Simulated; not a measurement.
# Transmission: Na chain with one V atom in line

The transmission of a Na chain with one V atom in line, at zero bias (PBE). The grey steps count the channels that the perfect lead has open at each energy, the most that could pass. The atoms stand where they were built, without relaxation.

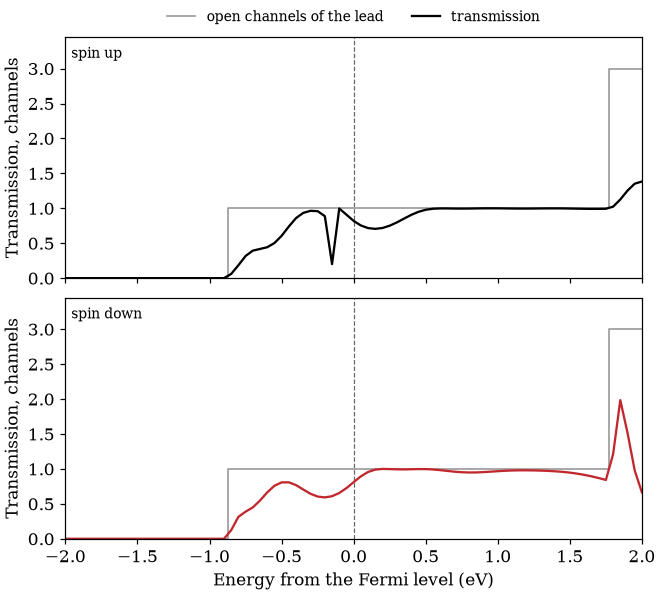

At the Fermi level 0.819 of one spin-up and 0.811 of one spin-down channel get through, together 0.815 G₀ (G₀ = 2e²/h, both spins of one channel). From 0.5 to 1.8 eV for spin up over 95 % of what the lead offers passes. From 0.1 to 0.8 eV for spin down over 95 % of what the lead offers passes. The leads are straight, evenly spaced chains, which a free chain of such atoms needn't be.

Unless a measurement is named, the values are calculated.

Run time: 7.5 min on 4 threads of Arm Neoverse N1, shared host (SCF and transmission, PBE, spin-polarised, Na10V, 11 atoms, k-mesh 1×1×3, cutoff 420 eV).
